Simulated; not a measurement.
# Band structure of 1T-GeCl₂ monolayer

1T-GeCl₂ monolayer; a = 3.886 Å in the plane. The bands below were taken from a PBE calculation by the program (a plane-wave cutoff of 420 eV and 18 × 18 × 1 k-points). Zero is the top of the valence band.

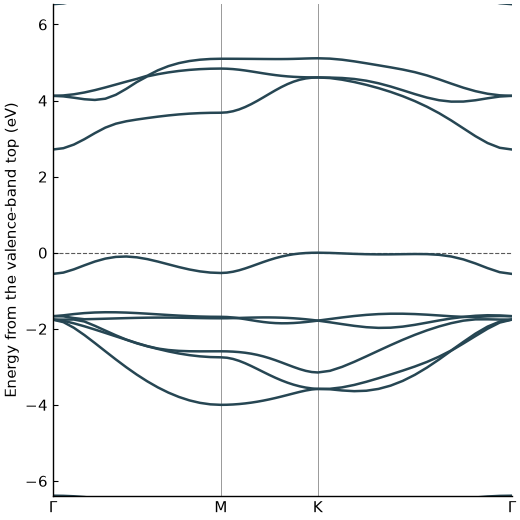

## Read from the plot

1. Where on the path is the highest filled state?
2. Where is the bottom of the conduction band?
3. Is the gap on this path direct, and how large is it?

## Answers

1. At K.
2. At Γ.
3. Indirect, 2.71 eV; the smallest vertical gap is 3.27 eV.

PBE as a rule gives too small a gap, so the measured one is probably larger. Spin–orbit coupling isn't included.

Run time: 11 s on 2 threads of Arm Neoverse V2, shared host (SCF, bands and DOS, PBE-D3(BJ), GeCl2, 3 atoms, k-mesh 18×18×1, cutoff 420 eV).
